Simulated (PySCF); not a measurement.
```xyz
4
charge 0, multiplicity 1
Al   -0.3640   -0.0401    0.7194
F     0.3025    1.3751    1.1835
F    -1.8207   -0.0204   -0.0150
Br    0.6902   -1.9553    1.0817
```

Describe the molecule in this file.

It has 4 atoms: 1 aluminium, 1 bromine and 2 fluorine (AlBrF2). The point group is C2v. All atoms lie on one plane. Coordination: 1 Al trigonal planar.

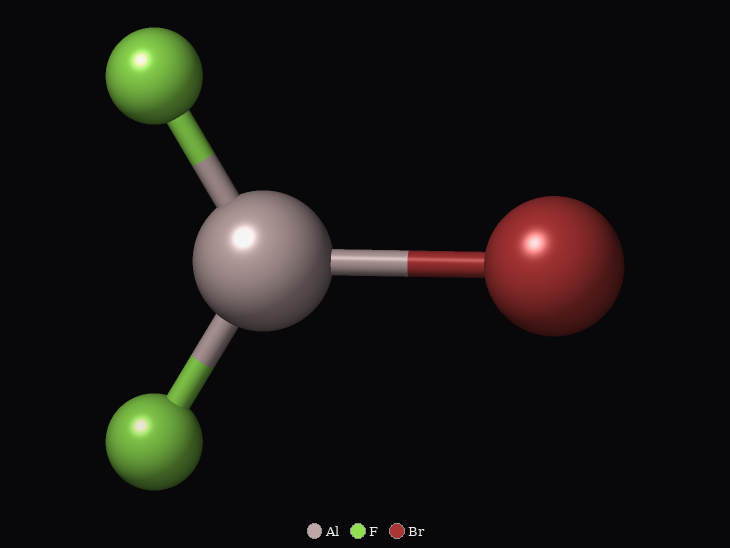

Source: calculation with PySCF.

The MP2/def2-QZVPP run behind this (4 atoms in its input) took 1.4 s of wall time on 4 threads of AMD EPYC 9R45. The host was shared, so the time is rough.
